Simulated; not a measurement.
# Simulated STM of Pd(110)-(1x2)-In surface alloy, part 2 of 3

Wanted: filled- and empty-state images of Pd(110)-(1x2)-In surface alloy.

Plane-wave DFT, PBE, built-in PAW (the session's first sound run).

So far, work function, upper face (eV): step 2 (relaxation) 4.35.

## 3. Band densities for the images

This step: plane-wave DFT, PBE, built-in PAW; Tersoff-Hamann images.

In the Tersoff-Hamann model the current follows the density of the states between the Fermi level and the bias, at the tip's place. That density is a faint tail, so the mesh is dense, empty bands are added and converged tightly, and narrow windows give the spectrum.

input.yaml

```yaml
crystal:
  lattice:
    - [7.78, 0.0, 0.0]
    - [0.0, 2.7506453788, 0.0]
    - [0.0, 0.0, 22.8492907576]
  atoms:
    - { symbol: Pd, position: [0.0, 0.0, 0.3720027939] }
    - { symbol: Pd, position: [0.5, 0.0, 0.3720027939] }
    - { symbol: Pd, position: [0.25, 0.5, 0.4321938389] }
    - { symbol: Pd, position: [0.75, 0.5, 0.4321938389] }
    - { symbol: Pd, position: [0.0, 0.0, 0.4937555686] }
    - { symbol: Pd, position: [0.5, 0.0, 0.4946250459] }
    - { symbol: Pd, position: [0.2522474408, 0.5, 0.559512096] }
    - { symbol: Pd, position: [0.7477525592, 0.5, 0.559512096] }
    - { symbol: Pd, position: [0.0, 0.0, 0.615518407] }
    - { symbol: In, position: [0.5, 0.0, 0.6219694092] }
kpoints:
  mp_grid: { grid: [8, 22, 1] }
hamiltonian:
  xc: pbe
scf:
  occupations: { method: fermi_dirac, width: 0.05 }
  convergence: { dr2_threshold: 1.0e-09 }
  n_extra_bands: 22
efield:
  axis: 3
  dipole_correction: true
  ramp_position: 0.97
  ramp_width: 0.06
output:
  band_densities:
    - { e_range: [-0.2, 0] }
    - { e_range: [-0.7, 0] }
    - { e_range: [-1.5, 0] }
    - { e_range: [0, 0.2] }
    - { e_range: [0, 0.7] }
    - { e_range: [0, 1.5] }
    - { e_range: [-2.0, -1.8] }
    - { e_range: [-1.8, -1.6] }
    - { e_range: [-1.6, -1.4] }
    - { e_range: [-1.4, -1.2] }
    - { e_range: [-1.2, -1.0] }
    - { e_range: [-1.0, -0.8] }
    - { e_range: [-0.8, -0.6] }
    - { e_range: [-0.6, -0.4] }
    - { e_range: [-0.4, -0.2] }
    - { e_range: [0.2, 0.4] }
    - { e_range: [0.4, 0.6] }
    - { e_range: [0.6, 0.8] }
    - { e_range: [0.8, 1.0] }
    - { e_range: [1.0, 1.2] }
    - { e_range: [1.2, 1.4] }
    - { e_range: [1.4, 1.6] }
    - { e_range: [1.6, 1.8] }
    - { e_range: [1.8, 2.0] }
  band_residual_tolerance: 0.0001
  dos: { projected: true, e_range: [-5, 4] }
  write_potential: true
  write_density: true
  volumetric_format: npy
```

The run is started by

```bash
dft run input.yaml --threads 4 --pin off --max-ram 6144MiB --backend cpu --events-out ev --progress --plain --runs-dir out
```

Numbers of over 12 decimals in the logs are rounded to 6 here.

The log of the run:

```text
[...]
Crystal: 10 atoms, lattice volume = 488.975 Å³
Basis set: ecut = 420 eV, 9575 PW (Γ)
Bands: 110, of which v1, the nominal top of the filled ones, is band 88 counted from 1 (87 counted from 0)
Symmetry: 4 space group operations
[...]
k-points: 60 of 176
[...]
SCF iter   1: F=—  HF=-68350.804123 eV  |F-HF|=—  |Δ(HF+E_count)|=         —  Δρ=8.90e-3  dr2=2.83e0  ethr=1.77e-3  p=0.086 e·Å  D=3.20e-2 V/Å  ΔV_dip=-0.73 eV  dr2_dipole=7.85e-1  V_vac-E_F(+/−)=4.04/4.77 eV  ⟨swp⟩=8.2  Hψ=29874  notcnv=0  defer=306
[...]
SCF iter  14: F=-68350.746749 eV  HF=-68350.746749 eV  |F-HF|=1.46e-11  |Δ(HF+E_count)|=   9.74e-9  Δρ=2.62e-7  dr2=6.99e-10  ethr=1.00e-12  p=0.063 e·Å  D=2.35e-2 V/Å  ΔV_dip=-0.54 eV  dr2_dipole=1.75e-12  V_vac-E_F(+/−)=4.35/4.88 eV  ⟨swp⟩=19.5  Hψ=31694  notcnv=0
SCF 1 converged in 14 iterations: F = -68350.746749 eV  dr2 = 6.99e-10
[...]
SCF converged after 14 iterations
Free energy (F): -68350.746749 eV
[...]
Internal energy: -68350.580478 eV  (E = F + TS)
E sigma→0 (E₀):  -68350.663613 eV
Entropy (-TS):   -0.166272 eV (-16.627 meV/atom)
Fermi energy:    2.766532 eV
Dipole field:    D = 0.023461 V/Å  (p = 0.063397 e·Å, saw-weighted, corrected)
Work function:   Φ+ = 4.3462 eV   Φ− = 4.8823 eV
[...]
--- Band table (eV; the first three rows and the last of 60) ---
  k-point 0: bands = [... 84 lower, 2.3961, 2.4838, 2.6366, 2.6852, 2.7343, 2.7350, 2.8821, 2.8994, ... 18 higher]
  k-point 1: bands = [... 84 lower, 2.3900, 2.4241, 2.5484, 2.6420, 2.6618, 2.6867, 2.8813, 3.0198, ... 18 higher]
  k-point 2: bands = [... 84 lower, 2.3210, 2.3729, 2.3743, 2.4796, 2.7044, 2.7164, 2.8335, 3.3312, ... 18 higher]
  k-point 59: bands = [... 84 lower, 2.8870, 2.9119, 3.3570, 3.4843, 5.1265, 5.2639, 5.6371, 5.7681, ... 18 higher]
--- Band densities, each state counted as filled ---
  window                                       electrons  max residual (eV)  cut levels
  e_range: [-0.2, 0]                            4.125000             2.9e-6           0
  e_range: [-0.7, 0]                           15.750000             2.9e-6           0
  e_range: [-1.5, 0]                           32.261364             2.9e-6           0
  e_range: [0, 0.2]                             3.022727             1.2e-5           0
  e_range: [0, 0.7]                             4.954545             2.9e-5           0
  e_range: [0, 1.5]                             7.420455             4.3e-5           0
  e_range: [-2, -1.8]                           3.738636             2.6e-6           0
  e_range: [-1.8, -1.6]                         3.772727             2.7e-6           0
  e_range: [-1.6, -1.4]                         3.943182             2.5e-6           0
  e_range: [-1.4, -1.2]                         4.102273             2.7e-6           0
  e_range: [-1.2, -1]                           4.102273             2.8e-6           0
  e_range: [-1, -0.8]                           4.125000             2.8e-6           0
  e_range: [-0.8, -0.6]                         4.227273             2.6e-6           0
  e_range: [-0.6, -0.4]                         4.363636             2.7e-6           0
  e_range: [-0.4, -0.2]                         5.090909             2.6e-6           0
  e_range: [0.2, 0.4]                           0.897727             1.2e-5           0
  e_range: [0.4, 0.6]                           0.659091             2.9e-5           0
  e_range: [0.6, 0.8]                           0.636364             4.3e-5           0
  e_range: [0.8, 1]                             0.579545             2.9e-5           0
  e_range: [1, 1.2]                             0.806818             3.3e-5           0
  e_range: [1.2, 1.4]                           0.590909             3.7e-5           0
  e_range: [1.4, 1.6]                           0.613636             2.7e-5           0
  e_range: [1.6, 1.8]                           0.511364             1.0e-5           0
  e_range: [1.8, 2]                             0.795455             3.2e-5           0
```

Elapsed: 1.9 min, on 4 threads of AMD EPYC 7B13 (Zen 3), shared host; peak memory 3.6 GiB; 7.4 min of CPU time.

Numbers from this step:

- energy at zero smearing: -68350.6636 eV
- work function, upper face: 4.346 eV
- work function, lower face: 4.882 eV
- dipole along the normal: 0.06340 e·Å
- decay constant at -0.2 V: 1.114 Å⁻¹
- decay constant at -0.7 V: 1.150 Å⁻¹
- decay constant at -1.5 V: 1.180 Å⁻¹
- decay constant at +0.2 V: 1.113 Å⁻¹
- decay constant at +0.7 V: 1.090 Å⁻¹
- decay constant at +1.5 V: 1.016 Å⁻¹
- step between the vacuum levels: -0.5361 eV

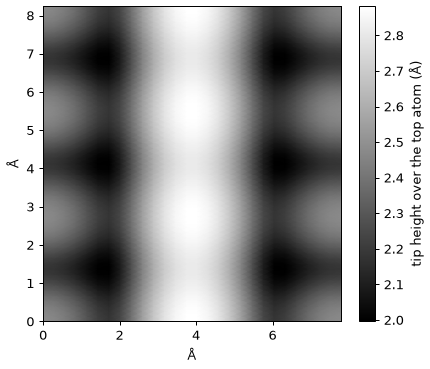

Tip height over the top atom over a1 and a2. Constant current at the density 1.855e-04 e/Å^3, sample bias +0.2 V. The cell is repeated, with its origin at the lower left corner.

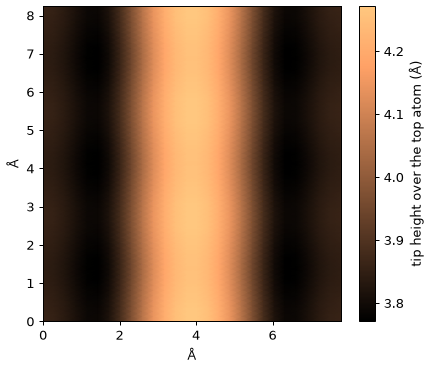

Tip height over the top atom over a1 and a2. Constant current at the density 9.352e-05 e/Å^3, sample bias +1.5 V. The cell is repeated, with its origin at the lower left corner.

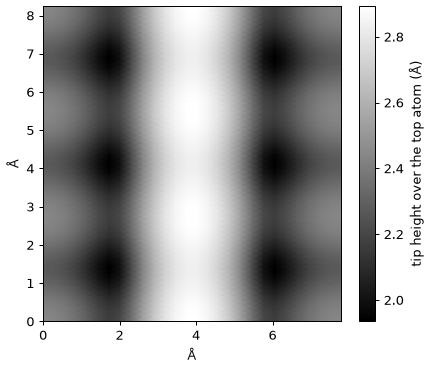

Tip height over the top atom over a1 and a2. Constant current at the density 6.943e-04 e/Å^3, sample bias -0.7 V. The cell is repeated, with its origin at the lower left corner.

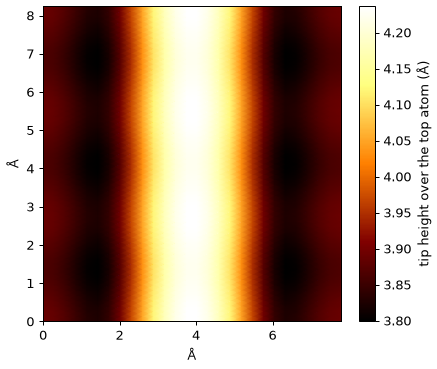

Tip height over the top atom over a1 and a2. Constant current at the density 3.424e-05 e/Å^3, sample bias -1.5 V. The cell is repeated, with its origin at the lower left corner.

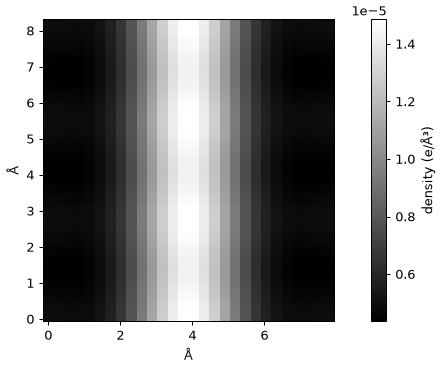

Density over a1 and a2. Constant height 4 Å over the top atom, sample bias -0.2 V. The cell is repeated, with its origin at the lower left corner.

Local density of states 4 A over the top atom against energy, zero at the Fermi level; values in e/(Å³ eV):

| energy (eV) | mean over the cell | over In (atom 10) | over Pd (atom 9) |
| --- | --- | --- | --- |
| -1.90 | 9.2e-6 | 1.6e-5 | 5.6e-6 |
| -1.70 | 1.4e-5 | 2.9e-5 | 5.7e-6 |
| -1.50 | 1.1e-5 | 1.8e-5 | 8.4e-6 |
| -1.30 | 8.9e-6 | 1.5e-5 | 8.5e-6 |
| -1.10 | 1.0e-5 | 1.4e-5 | 1.3e-5 |
| -0.90 | 1.5e-5 | 2.0e-5 | 1.7e-5 |
| -0.70 | 2.2e-5 | 2.1e-5 | 3.1e-5 |
| -0.50 | 2.4e-5 | 5.3e-5 | 1.1e-5 |
| -0.30 | 4.6e-5 | 1.0e-4 | 1.9e-5 |
| -0.10 | 3.9e-5 | 7.5e-5 | 2.5e-5 |
| 0.10 | 3.5e-5 | 6.5e-5 | 2.2e-5 |
| 0.30 | 4.2e-5 | 5.2e-5 | 4.5e-5 |
| 0.50 | 4.9e-5 | 3.8e-5 | 7.6e-5 |
| 0.70 | 3.6e-5 | 5.4e-5 | 3.0e-5 |
| 0.90 | 5.3e-5 | 6.9e-5 | 7.4e-5 |
| 1.10 | 6.7e-5 | 1.5e-4 | 3.5e-5 |
| 1.30 | 1.5e-4 | 3.4e-4 | 4.7e-5 |
| 1.50 | 1.2e-4 | 2.5e-4 | 4.7e-5 |
| 1.70 | 9.0e-5 | 1.7e-4 | 4.7e-5 |
| 1.90 | 1.4e-4 | 2.7e-4 | 6.5e-5 |

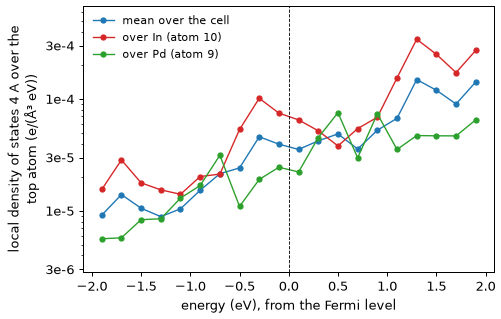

Local density of states 4 A over the top atom against energy.

States from -0.7 to 0 eV. Planar mean of the window's density against height over the top atom:

| height over the top atom (Å) | planar mean of the window's density (e/Å³) |
| --- | --- |
| 1.50 | 0.00567 |
| 1.75 | 0.00343 |
| 2.00 | 0.00204 |
| 2.25 | 0.00119 |
| 2.50 | 6.9e-4 |
| 2.75 | 4.0e-4 |
| 3.00 | 2.3e-4 |
| 3.25 | 1.3e-4 |
| 3.50 | 7.5e-5 |
| 3.75 | 4.2e-5 |
| 4.00 | 2.4e-5 |
| 4.25 | 1.3e-5 |
| 4.50 | 7.5e-6 |
| 4.75 | 4.2e-6 |
| 5.00 | 2.3e-6 |
| 5.25 | 1.3e-6 |
| 5.50 | 7.2e-7 |
| 5.75 | 4.0e-7 |
| 6.00 | 2.2e-7 |
| 6.25 | 1.3e-7 |
| 6.50 | 7.0e-8 |
| 6.75 | 4.0e-8 |
| 7.00 | 2.2e-8 |

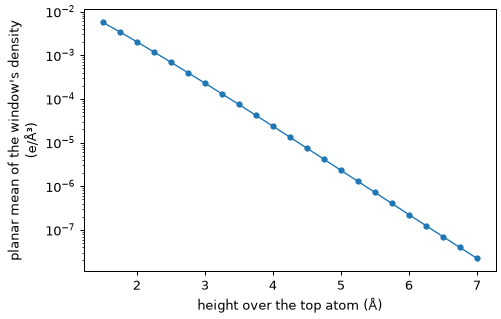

Planar mean of the window's density against height over the top atom.

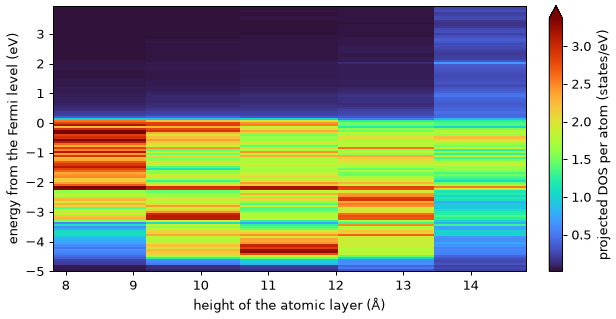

Projected DOS per atom over height of the atomic layer and energy from the Fermi level. Layers: Pd2 Pd2 Pd2 Pd2 InPd from below.

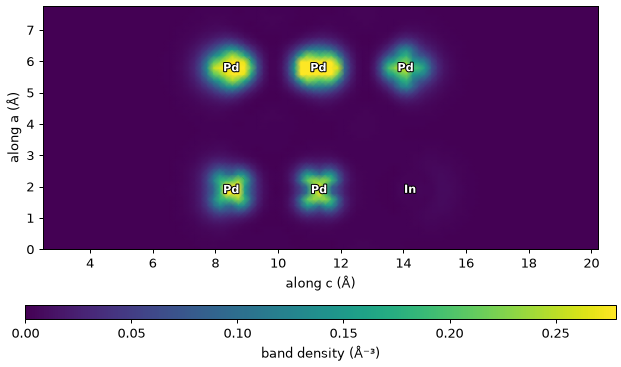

Band density in the ca plane at fractional y = 0.000, with atoms of Pd and In within 0.2 Å of it. The map starts off the cell's origin, so that atoms lie inside it. The far vacuum is left out of the map.

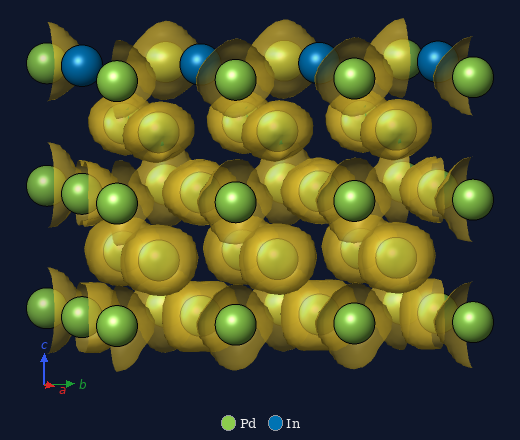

Surface of band density = 0.051 Å⁻³, which holds about 70 % of the integral of its size. 1×3×1 cells are drawn.

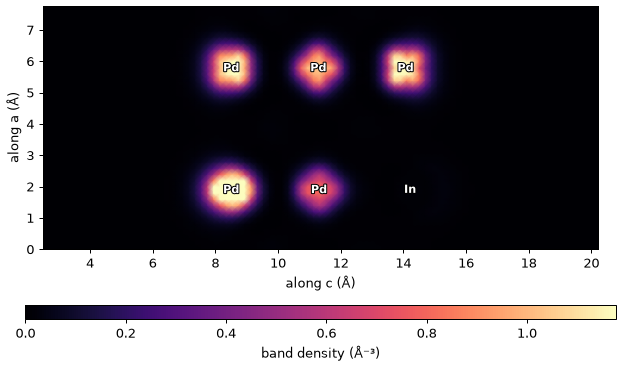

Band density in the ca plane at fractional y = 0.000, with atoms of Pd and In within 0.2 Å of it. The map starts off the cell's origin, so that atoms lie inside it. The far vacuum is left out of the map.

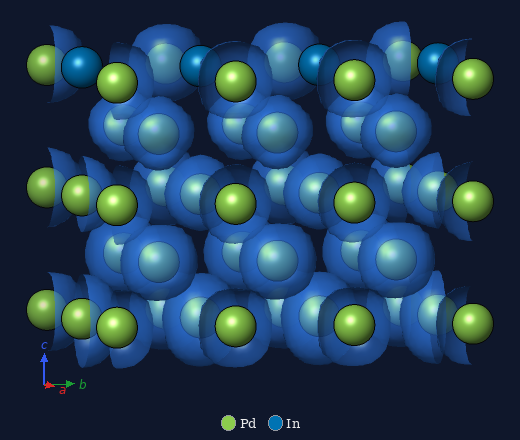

Surface of band density = 0.17 Å⁻³, which holds about 70 % of the integral of its size. 1×3×1 cells are drawn.

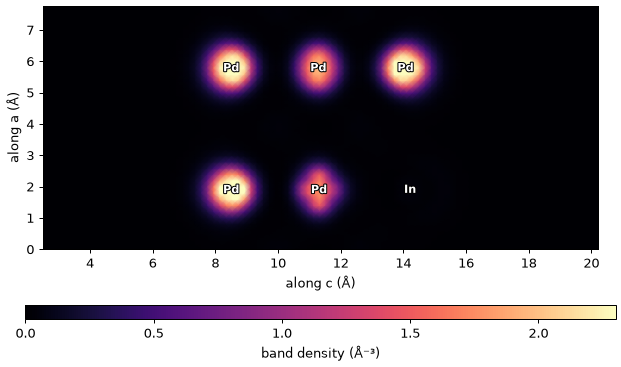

Band density in the ca plane at fractional y = 0.000, with atoms of Pd and In within 0.2 Å of it. The map starts off the cell's origin, so that atoms lie inside it. The far vacuum is left out of the map.

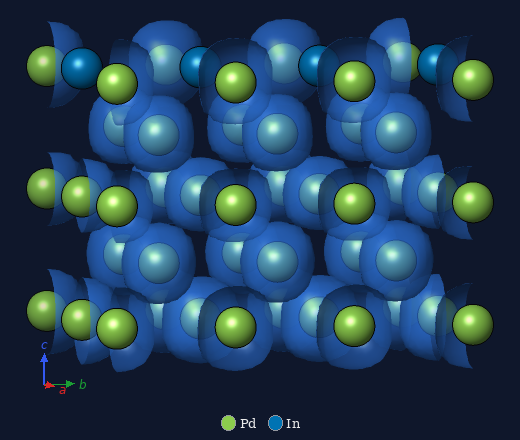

Surface of band density = 0.32 Å⁻³, which holds about 70 % of the integral of its size. 1×3×1 cells are drawn.

By hand: a state at energy E under a flat barrier decays with κ = 0.512 √(barrier in eV) Å⁻¹. For the window at +0.2 V the mean barrier is 4.35 − (+0.10) = 4.25 eV, so κ = 1.06 Å⁻¹ for states at the zone centre; the fit gives 1.11 Å⁻¹. It is larger, as for states with momentum along the surface, which decay faster.

Over the biases and setpoints the corrugation runs from 0.15 to 1.1 Å.

## 4. Another functional: hamiltonian.xc = "lda"

This step: plane-wave DFT, LDA, built-in PAW; Tersoff-Hamann images, but for the change named below.

The geometry is kept and the functional is LDA; other changes against the main runs: but for the change named below files.

input.yaml, the sections that differ from step 3:

```yaml
hamiltonian:
  xc: lda
output:
  band_densities: [{ e_range: [-0.7, 0] }, { e_range: [0, 0.7] }]
  write_potential: true
  write_density: true
  volumetric_format: npy
# crystal, kpoints, scf, efield: as in step 3
```

The log of the run:

```text
[...]
Crystal: 10 atoms, lattice volume = 488.975 Å³
Basis set: ecut = 420 eV, 9575 PW (Γ)
Bands: 110, of which v1, the nominal top of the filled ones, is band 88 counted from 1 (87 counted from 0)
Symmetry: 4 space group operations
[...]
k-points: 60 of 176
[...]
SCF iter   1: F=—  HF=-67054.202377 eV  |F-HF|=—  |Δ(HF+E_count)|=         —  Δρ=1.35e-2  dr2=4.37e0  ethr=1.77e-3  p=0.086 e·Å  D=3.20e-2 V/Å  ΔV_dip=-0.73 eV  dr2_dipole=1.12e0  V_vac-E_F(+/−)=4.24/4.97 eV  ⟨swp⟩=8.2  Hψ=30577  notcnv=0  defer=366
[...]
SCF iter  15: F=-67054.018326 eV  HF=-67054.018326 eV  |F-HF|=1.31e-10  |Δ(HF+E_count)|=   2.95e-9  Δρ=2.45e-7  dr2=5.93e-10  ethr=1.00e-12  p=0.069 e·Å  D=2.56e-2 V/Å  ΔV_dip=-0.59 eV  dr2_dipole=3.39e-11  V_vac-E_F(+/−)=4.70/5.29 eV  ⟨swp⟩=16.6  Hψ=26291  notcnv=0
SCF 1 converged in 15 iterations: F = -67054.018326 eV  dr2 = 5.93e-10
[...]
SCF converged after 15 iterations
Free energy (F): -67054.018326 eV
[...]
Internal energy: -67053.849622 eV  (E = F + TS)
E sigma→0 (E₀):  -67053.933974 eV
Entropy (-TS):   -0.168703 eV (-16.870 meV/atom)
Fermi energy:    2.390692 eV
Dipole field:    D = 0.025644 V/Å  (p = 0.069298 e·Å, saw-weighted, corrected)
Work function:   Φ+ = 4.6991 eV   Φ− = 5.2851 eV
[...]
--- Band table (eV; the first three rows and the last of 60) ---
  k-point 0: bands = [... 84 lower, 2.0375, 2.1015, 2.2776, 2.3136, 2.3389, 2.3694, 2.5020, 2.5132, ... 18 higher]
  k-point 1: bands = [... 84 lower, 2.0259, 2.0470, 2.1828, 2.2626, 2.2953, 2.3065, 2.5066, 2.6270, ... 18 higher]
  k-point 2: bands = [... 84 lower, 1.9445, 1.9951, 2.0051, 2.1152, 2.3282, 2.3413, 2.4519, 2.9293, ... 18 higher]
  k-point 59: bands = [... 84 lower, 2.5125, 2.5349, 2.9409, 3.1155, 4.7079, 4.8344, 5.2090, 5.3364, ... 18 higher]
--- Band densities, each state counted as filled ---
  window                                       electrons  max residual (eV)  cut levels
  e_range: [-0.7, 0]                           15.750000             5.3e-6           0
  e_range: [0, 0.7]                             5.056818             4.8e-4           0
```

Elapsed: 1.8 min, on 4 threads; peak memory 3.6 GiB.

This step gave:

| Item | Value |
| --- | --- |
| energy at zero smearing | -67053.9340 eV |
| work function, upper face | 4.699 eV |
| work function, lower face | 5.285 eV |
| dipole along the normal | 0.06930 e·Å |
| decay constant at -0.7 V | 1.205 Å⁻¹ |
| decay constant at +0.7 V | 1.150 Å⁻¹ |
| step between the vacuum levels | -0.5860 eV |

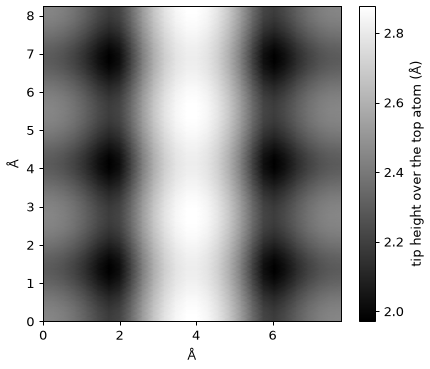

Tip height over the top atom over a1 and a2. Constant current at the density 6.613e-04 e/Å^3, sample bias -0.7 V. The cell is repeated, with its origin at the lower left corner.

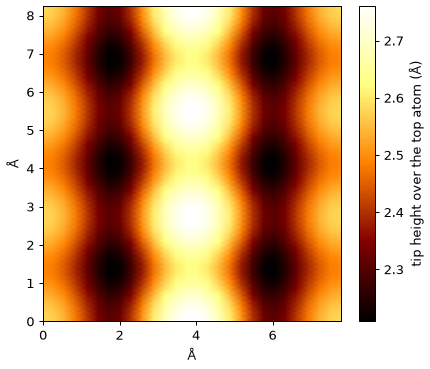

Tip height over the top atom over a1 and a2. Constant current at the density 6.881e-04 e/Å^3, sample bias +0.7 V. The cell is repeated, with its origin at the lower left corner.

The work function comes to 4.70 eV, +0.35 eV from the first level.

[end of part 2 of 3]

[Logs are printed without paths, hosts, clocks, repeated set-up lines and the standing remarks that a program may print on its own settings, such as how far it seeks lower states.]

[Hosts, paths, dates, database ids (printed as entryN), source tags and the programs' standing remarks are cut or masked in the printed files.]
